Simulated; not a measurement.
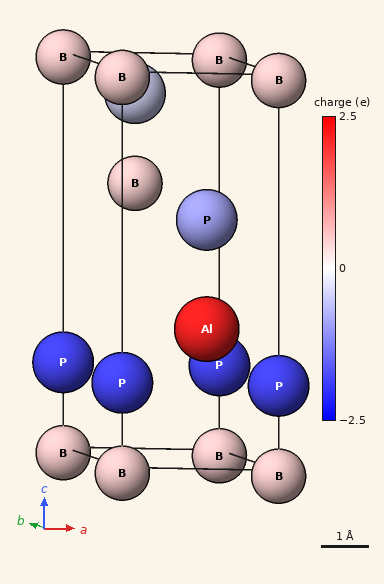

Crystal structure, spheres-only style, seen slightly off an axis. One simulation cell is framed, with atoms on its boundary repeated. The atoms of this AlB$_{2}$P$_{3}$ cell are coloured by their Bader charge.

Setup: DFT PBE, scalar-relativistic, plane waves, PAW; a plane-wave cutoff of 420 eV, k-point mesh 12×12×4, Gaussian smearing of 0.01 eV, no spin polarisation.

What do the colours say about charge transfer?

Answer. Most positive: Al; most negative: P. Charges: about Al +2.1 e; B +0.4 e; P -1.8 to -0.4 e.

It goes back to a structure type filled with these elements by a generator (whether the compound takes this form wasn't checked). Earlier steps of the study may have refined or changed the cell and positions. An electronic-structure calculation with the program was run on it.

Timing: the PBE single point behind this (6 atoms in its input) took 84 s of wall time on one thread of AMD EPYC 9R45 (Zen 5), with a peak memory of 0.53 GiB. The host was shared with other jobs. The program was a development build.
